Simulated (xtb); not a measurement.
**BSi$_{2}$N$_{2}$H$_{11}$: energy and gradient calculation**

- system: BSi$_{2}$N$_{2}$H$_{11}$
- method: GFN2-xTB (xtb 6.7.1)

The geometry was optimised with GFN2-xTB.

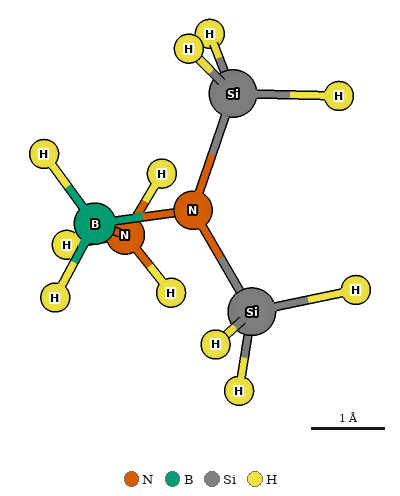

The structure (ball-and-stick view, seen at a tilt). Bond lengths as drawn: B–H 1.19 Å, B–N 1.52 to 1.67 Å, H–N 1.01 Å, H–Si 1.47 to 1.48 Å and N–Si 1.73 Å.

Input (geom.xyz)
```
16
start
N      0.50066    -1.83775    -0.63228
B      1.14041    -0.49513     0.13359
N     -0.04861     0.45269     0.17999
Si    -0.23895     1.59047    -1.10309
Si    -1.01667     0.48216     1.60820
H     -0.28266    -2.14012    -0.06298
H      1.18096    -2.58134    -0.74512
H      0.16078    -1.51148    -1.53077
H      1.49254    -0.87881     1.20207
H      2.02584    -0.12424    -0.56755
H      0.61233     2.77933    -0.97271
H     -1.64925     1.98713    -1.16113
H      0.08925     0.90368    -2.36998
H     -0.42857     1.26150     2.70461
H     -1.20463    -0.91237     2.05806
H     -2.33345     1.02430     1.25906
```

Command:
```bash
xtb geom.xyz --acc 0.0001 -u 0 --grad > run.log
```

What the program printed
```
* xtb version 6.7.1
   ID    Z sym.   atoms
    1    7 N      1, 3
    2    5 B      2
    3   14 Si     4, 5
    4    1 H      6-16

           -------------------------------------------------
          |                Calculation Setup                |
           -------------------------------------------------

          program call               : xtb geom.xyz --acc 0.0001 -u 0 --grad
          coordinate file            : geom.xyz
          omp threads                :                     1

           -------------------------------------------------
          |                 G F N 2 - x T B                 |
           -------------------------------------------------

      * Hamiltonian:
        H0-scaling (s, p, d)           1.850000    2.230000    2.230000
        zeta-weighting                 0.500000
      * Dispersion:
        s8                             2.700000
        a1                             0.520000
        a2                             5.000000
        s9                             5.000000
      * Repulsion:
        kExp                           1.500000    1.000000
        rExp                           1.000000
      * Coulomb:
        alpha                          2.000000
        third order                    shell-resolved
        anisotropic                    true
        a3                             3.000000
        a5                             4.000000
        cn-shift                       1.200000
        cn-exp                         4.000000
        max-rad                        5.000000

          ...................................................
          :                      SETUP                      :
          :.................................................:
          :  # basis functions                  43          :
          :  # atomic orbitals                  41          :
          :  # shells                           23          :
          :  # electrons                        32          :
          :  max. iterations                   250          :
          :  Hamiltonian                  GFN2-xTB          :
          :  restarted?                      false          :
          :  GBSA solvation                  false          :
          :  PC potential                    false          :
          :  electronic temp.          300.0000000     K    :
          :  accuracy                    0.0001000          :
          :  -> integral cutoff          0.6500000E+02      :
          :  -> integral neglect         0.1000000E-11      :
          :  -> SCF convergence          0.1000000E-09 Eh   :
          :  -> wf. convergence          0.1000000E-07 e    :
          :  Broyden damping             0.4000000          :
          :  net charge                          0          :
          :  unpaired electrons                  0          :
          ...................................................

 iter      E             dE          RMSdq      gap      omega  full diag
   1    -16.1098651 -0.161099E+02  0.721E+00    5.19       0.0  T
   2    -16.3645217 -0.254657E+00  0.439E+00    4.59       1.0  T
   3    -16.3730462 -0.852453E-02  0.237E+00    4.74       1.0  T
   4    -16.3712368  0.180942E-02  0.128E+00    4.74       1.0  T
   5    -16.3796746 -0.843783E-02  0.369E-01    4.70       1.0  T
   6    -16.3797544 -0.798040E-04  0.206E-01    4.78       1.0  T
   7    -16.3797979 -0.434773E-04  0.626E-02    4.74       1.0  T
   8    -16.3797941  0.375102E-05  0.428E-02    4.75       1.0  T
   9    -16.3797991 -0.497052E-05  0.105E-02    4.74       2.4  T
  10    -16.3797996 -0.526453E-06  0.459E-03    4.74       5.4  T
  11    -16.3798000 -0.351816E-06  0.123E-03    4.74      20.3  T
  12    -16.3798000 -0.617688E-08  0.990E-04    4.74      25.3  T
  13    -16.3798000 -0.125060E-07  0.352E-04    4.74      70.9  T
  14    -16.3798000 -0.176508E-08  0.539E-05    4.74     463.5  T
  15    -16.3798000 -0.516209E-11  0.158E-05    4.74    1583.8  T
  16    -16.3798000 -0.287415E-11  0.507E-06    4.74    4933.3  T
  17    -16.3798000 -0.252243E-12  0.117E-06    4.74   21438.2  T
  18    -16.3798000 -0.390799E-13  0.274E-07    4.74   91155.7  T
  19    -16.3798000 -0.355271E-14  0.993E-08    4.74  100000.0  T
  20    -16.3798000  0.319744E-13  0.474E-08    4.74  100000.0  T

   *** convergence criteria satisfied after 20 iterations ***

         #    Occupation            Energy/Eh            Energy/eV
      -------------------------------------------------------------
         1        2.0000           -0.7117186             -19.3668
       ...           ...                  ...                  ...
        10        2.0000           -0.4170803             -11.3493
        11        2.0000           -0.4113705             -11.1940
        12        2.0000           -0.4056061             -11.0371
        13        2.0000           -0.3970144             -10.8033
        14        2.0000           -0.3884148             -10.5693
        15        2.0000           -0.3689794             -10.0404
        16        2.0000           -0.3416347              -9.2964 (HOMO)
        17                         -0.1673131              -4.5528 (LUMO)
        18                         -0.1466432              -3.9904
        19                         -0.1443908              -3.9291
        20                         -0.1390561              -3.7839
        21                         -0.1278428              -3.4788
       ...                                ...                  ...
        41                          0.8331906              22.6723
      -------------------------------------------------------------
                  HL-Gap            0.1743216 Eh            4.7435 eV
             Fermi-level           -0.2544739 Eh           -6.9246 eV

 SCC (total)                   0 d,  0 h,  0 min,  0.023 sec
 SCC setup                      ...        0 min,  0.000 sec (  0.665%)
 Dispersion                     ...        0 min,  0.000 sec (  0.423%)
 classical contributions        ...        0 min,  0.000 sec (  0.169%)
 integral evaluation            ...        0 min,  0.003 sec ( 11.868%)
 iterations                     ...        0 min,  0.013 sec ( 58.730%)
 molecular gradient             ...        0 min,  0.006 sec ( 27.409%)
 printout                       ...        0 min,  0.000 sec (  0.680%)

         :::::::::::::::::::::::::::::::::::::::::::::::::::::
         ::                     SUMMARY                     ::
         :::::::::::::::::::::::::::::::::::::::::::::::::::::
         :: total energy             -16.210643491071 Eh    ::
         :: gradient norm              0.000028176042 Eh/a0 ::
         :: HOMO-LUMO gap              4.743531293555 eV    ::
         ::.................................................::
         :: SCC energy               -16.379760794849 Eh    ::
         :: -> isotropic ES            0.081178767041 Eh    ::
         :: -> anisotropic ES          0.011208359820 Eh    ::
         :: -> anisotropic XC          0.006190997608 Eh    ::
         :: -> dispersion             -0.013251443620 Eh    ::
         :: repulsion energy           0.169117303779 Eh    ::
         :: add. restraining           0.000000000000 Eh    ::
         :: total charge              -0.000000000000 e     ::
         :::::::::::::::::::::::::::::::::::::::::::::::::::::

           -------------------------------------------------
          |                Property Printout                |
           -------------------------------------------------

    * Orbital Energies and Occupations

         #    Occupation            Energy/Eh            Energy/eV
      -------------------------------------------------------------
         1        2.0000           -0.7117186             -19.3668
       ...           ...                  ...                  ...
         4        2.0000           -0.5729823             -15.5916
         5        2.0000           -0.5685181             -15.4702
         6        2.0000           -0.5242664             -14.2660
         7        2.0000           -0.4884080             -13.2903
         8        2.0000           -0.4411578             -12.0045
         9        2.0000           -0.4178731             -11.3709
        10        2.0000           -0.4170803             -11.3493
        11        2.0000           -0.4113705             -11.1940
        12        2.0000           -0.4056061             -11.0371
        13        2.0000           -0.3970144             -10.8033
        14        2.0000           -0.3884148             -10.5693
        15        2.0000           -0.3689794             -10.0404
        16        2.0000           -0.3416347              -9.2964 (HOMO)
        17                         -0.1673131              -4.5528 (LUMO)
        18                         -0.1466432              -3.9904
        19                         -0.1443908              -3.9291
        20                         -0.1390561              -3.7839
        21                         -0.1278428              -3.4788
        22                         -0.1205008              -3.2790
        23                         -0.0514039              -1.3988
        24                         -0.0388017              -1.0558
        25                         -0.0068469              -0.1863
        26                         -0.0019315              -0.0526
        27                          0.0154313               0.4199
       ...                                ...                  ...
        41                          0.8331906              22.6723
      -------------------------------------------------------------
                  HL-Gap            0.1743216 Eh            4.7435 eV
             Fermi-level           -0.2544739 Eh           -6.9246 eV

     #   Z          covCN         q      C6AA      α(0)
     1   7 N        3.377    -0.257    26.664     7.669
     2   5 B        3.589     0.231    18.255     7.020
     3   7 N        2.475    -0.465    32.322     8.443
     4  14 Si       3.775     0.491    97.114    18.857
     5  14 Si       3.776     0.491    97.116    18.857
     6   1 H        0.860     0.213     1.041     1.598
     7   1 H        0.860     0.206     1.074     1.623
     8   1 H        0.860     0.213     1.041     1.598
     9   1 H        0.932    -0.171     8.824     4.645
    10   1 H        0.932    -0.171     8.833     4.647
    11   1 H        0.917    -0.113     6.040     3.844
    12   1 H        0.918    -0.141     7.232     4.206
    13   1 H        0.914    -0.138     7.113     4.171
    14   1 H        0.917    -0.113     6.051     3.847
    15   1 H        0.914    -0.136     7.037     4.149
    16   1 H        0.918    -0.141     7.246     4.210

 Mol. C6AA /au·bohr⁶  :       3491.126138
 Mol. C8AA /au·bohr⁸  :     107551.169158
 Mol. α(0) /au        :         99.386092

Wiberg/Mayer (AO) data.
largest (>0.10) Wiberg bond orders for each atom

 ---------------------------------------------------------------------------
     #   Z sym  total        # sym  WBO       # sym  WBO       # sym  WBO
 ---------------------------------------------------------------------------
     1   7 N    3.486 --     7 H    0.949     6 H    0.946     8 H    0.946
                             2 B    0.618
     2   5 B    3.489 --     9 H    0.957    10 H    0.956     3 N    0.946
                             1 N    0.618
     3   7 N    3.340 --     4 Si   1.096     5 Si   1.094     2 B    0.946
     4  14 Si   3.760 --     3 N    1.096    11 H    0.885    12 H    0.884
                            13 H    0.878
     5  14 Si   3.760 --     3 N    1.094    14 H    0.885    16 H    0.884
                            15 H    0.879
     6   1 H    0.955 --     1 N    0.946
     7   1 H    0.957 --     1 N    0.949
     8   1 H    0.955 --     1 N    0.946
     9   1 H    0.971 --     2 B    0.957
    10   1 H    0.971 --     2 B    0.956
    11   1 H    0.987 --     4 Si   0.885
    12   1 H    0.980 --     4 Si   0.884
    13   1 H    0.981 --     4 Si   0.878
    14   1 H    0.987 --     5 Si   0.885
    15   1 H    0.981 --     5 Si   0.879
    16   1 H    0.980 --     5 Si   0.884
 ---------------------------------------------------------------------------

Topologies differ in total number of bonds
Writing topology from bond orders to xtbtopo.mol

molecular dipole:
                 x           y           z       tot (Debye)
 q only:       -0.283      -1.616      -0.771
   full:       -0.302      -1.831      -0.873       5.214
molecular quadrupole (traceless):
                xx          xy          yy          xz          yz          zz
 q only:       -6.006      -0.484       7.840      -0.975       4.651      -1.834
  q+dip:       -7.678       0.251      10.353      -0.692       6.577      -2.675
   full:       -7.639      -0.758      10.405      -1.127       6.293      -2.766

           -------------------------------------------------
          | TOTAL ENERGY              -16.210643491071 Eh   |
          | GRADIENT NORM               0.000028176042 Eh/α |
          | HOMO-LUMO GAP               4.743531293555 eV   |
           -------------------------------------------------

------------------------------------------------------------------------
------------------------------------------------------------------------
 total:
 *  cpu-time:     0 d,  0 h,  0 min,  0.040 sec
 * ratio c/w:     0.994 speedup
 SCF:
 *  cpu-time:     0 d,  0 h,  0 min,  0.022 sec
 * ratio c/w:     0.992 speedup
```

Standard error
```
normal termination of xtb
```

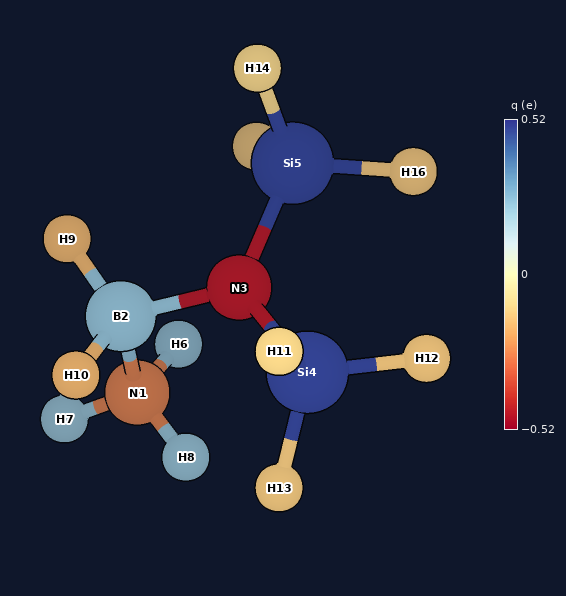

Mulliken charges, as the colour of each atom (ball-and-stick view, seen at a tilt; atoms are numbered from 1 in the order of the input). By element: N −0.47 to −0.26, B +0.23, Si +0.49 and H −0.17 to +0.21 e.

Summary

```tsv
quantity	value
outcome	converged
electrons treated	32
total energy	−16.210643 hartree
dispersion energy	−0.013251 hartree
basis functions	43
largest force	0.001 eV/Å
HOMO	−9.30 eV
LUMO	−4.55 eV
dipole moment	5.21 D
hardware	1 thread of Intel Xeon @ 2.70GHz, 189 GiB of memory available, shared host
peak memory	0.073 GiB
```
